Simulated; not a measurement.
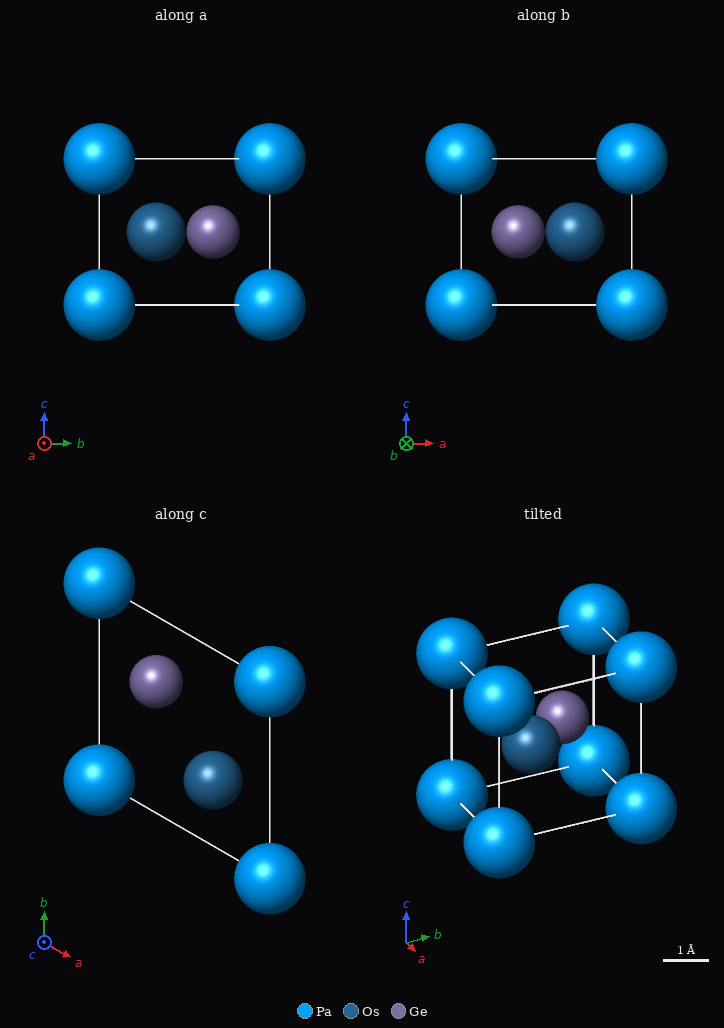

This spheres-only model is shown along the a axis, along the b axis, along the c axis and slightly off an axis. The conventional unit cell is drawn as a box.

Lattice parameters: a = 4.4430 Å, b = 4.4430 Å, c = 3.2942 Å, α = 90.000°, β = 90.000°, γ = 120.000°.

Q: Convert the drawing into a CIF in P1 with every atom of the cell.

A:
```cif
data_structure
_symmetry_space_group_name_H-M 'P 1'
_symmetry_Int_Tables_number 1
_cell_length_a 4.4430
_cell_length_b 4.4430
_cell_length_c 3.2942
_cell_angle_alpha 90.000
_cell_angle_beta 90.000
_cell_angle_gamma 120.000
_cell_volume 56.32
loop_
_atom_site_label
_atom_site_type_symbol
_atom_site_fract_x
_atom_site_fract_y
_atom_site_fract_z
_atom_site_occupancy
Pa1 Pa 0.0000 0.0000 0.0000 1
Os1 Os 0.6667 0.3333 0.5000 1
Ge1 Ge 0.3333 0.6667 0.5000 1
```

Starting structure: a structure type filled with these elements by a generator (whether the compound takes this form wasn't checked). The cell was then strained or its atoms displaced on purpose. It was set up as input for a calculation with the program.

Time and hardware: a run of the PBEsol fixed-volume relaxation behind this (3 atoms in its input) was stopped at its time limit after 43 s of wall time on 4 threads of Arm Neoverse N1. The host was shared, so the time is rough. The program was a development build.
